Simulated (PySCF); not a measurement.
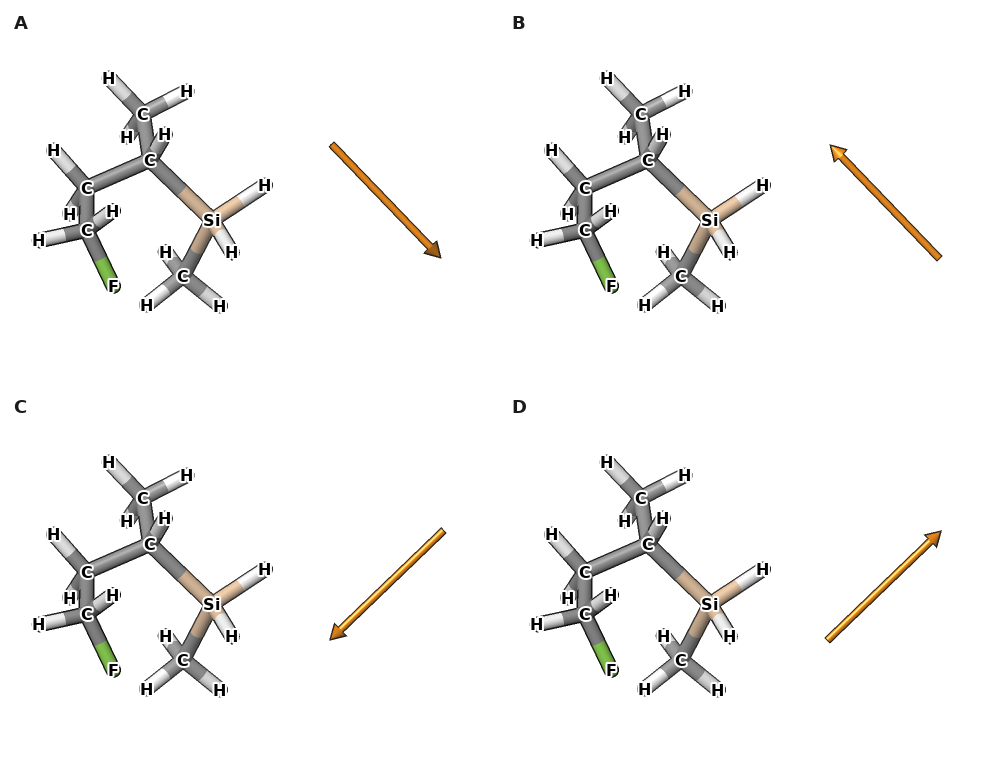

The same molecule four times, each with an arrow. The geometry was computed by an optimisation with GFN2-xTB. No frequency run is at hand to confirm it as a minimum. Level of theory: PBE0/pcSseg-1, gas phase (PySCF 2.14.0).

Question: Which arrow points along the dipole moment, from the negative to the positive end?

Answer: B. The dipole moment is 1.94 D.

The geometry is semi-empirical. Around Si such bond lengths and angles can be off by a tenth of an ångström or more and by several degrees, and values that hang on the shape move with them.

Time and hardware: the PBE0/pcSseg-1 NMR shielding run behind this (20 atoms in its input) took 43 s on one thread of Arm Neoverse V1, with a peak memory of 0.86 GiB. The host was shared with other jobs, which can slow a run.
